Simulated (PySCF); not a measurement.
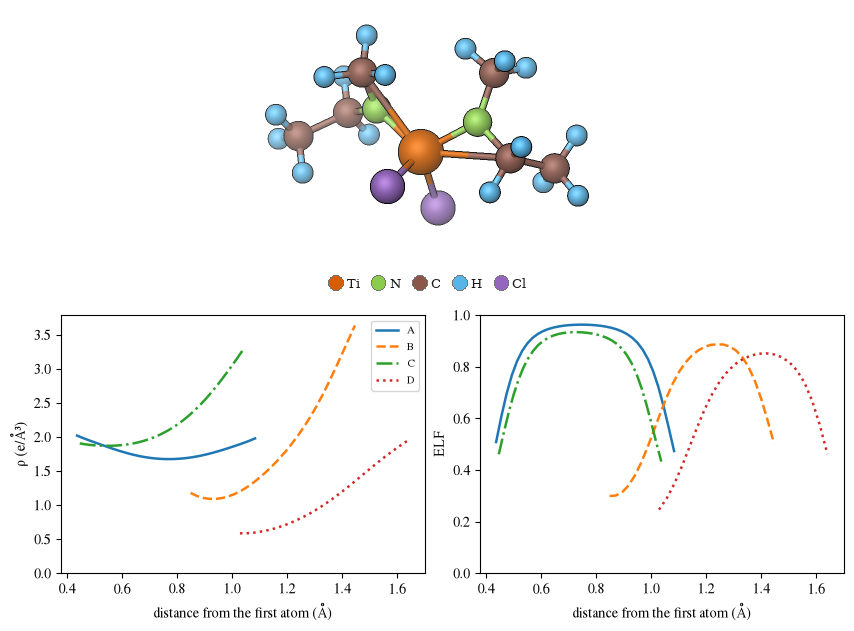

The picture shows: C$_{6}$H$_{16}$Cl$_{2}$N$_{2}$Ti. Total electron density and ELF along straight lines between neighbouring atoms. The curves leave out the atomic cores. The structure is drawn too.

Geometry: PBE0-D3(BJ)/def2-SVP.

The calculation used PySCF 2.14.0, wB97X-D/def2-SVPD, SCF density, gas phase.

```csv
atom,x (Å),y (Å),z (Å)
Ti,-0.6808,-0.1354,-0.4109
N,-0.6030,0.1527,1.4014
C,-0.0179,-0.9622,2.1087
C,-1.2809,1.1688,2.1921
C,-2.6258,0.7071,2.7337
H,0.8080,-0.6308,2.7655
H,-0.7583,-1.5055,2.7226
H,0.3966,-1.6970,1.3957
H,-0.6165,1.4790,3.0205
H,-1.4226,2.0520,1.5507
H,-3.1054,1.5139,3.3086
H,-3.2948,0.4219,1.9085
H,-2.5252,-0.1586,3.4061
N,0.9851,-0.3730,-1.1537
C,2.3154,-0.4004,-0.6281
C,0.8470,-0.6212,-2.5790
C,1.3492,0.5169,-3.4540
H,2.8241,-1.3526,-0.8702
H,2.9369,0.4194,-1.0317
H,2.2909,-0.2826,0.4644
H,1.3519,-1.5726,-2.8383
H,-0.2218,-0.8065,-2.8002
H,1.2216,0.2675,-4.5183
H,0.7841,1.4365,-3.2430
H,2.4190,0.7160,-3.2889
Cl,-1.6681,1.6040,-1.3846
Cl,-1.8612,-2.0030,-0.7570
```

Q: Which curve belongs to which contact (C–C, C–N, Ti–Cl and Ti–N)? The first atom named is at distance zero.

A: Curve A: C–C (1.52 Å): the density is about 1.7 e/Å³ at the midpoint; the ELF peaks at about 0.95 between the atoms: a shared electron pair. Curve B: Ti–N (1.84 Å): the density is about 1.1 e/Å³ at the midpoint; the ELF peaks at about 0.90 in the valence shell of N, 0.6 Å from its nucleus, and is about 0.35 at the midpoint. Curve C: C–N (1.43 Å): ρ at the midpoint is about 2 e/Å³; the ELF peaks at about 0.95 between the atoms, as expected for localised, covalent bonding. Curve D: Ti–Cl (2.22 Å): ρ at the midpoint is about 0.61 e/Å³; the ELF peaks at about 0.85 in the valence shell of Cl, 0.8 Å from its nucleus, and is about 0.40 at the midpoint.

Cost: the TDDFT wB97X-D/def2-SVPD run behind this (27 atoms in its input) took 2 min of wall time on 2 threads of AMD EPYC 9R45, with a peak memory of 3.3 GiB. The host was shared with other jobs, which can slow a run.
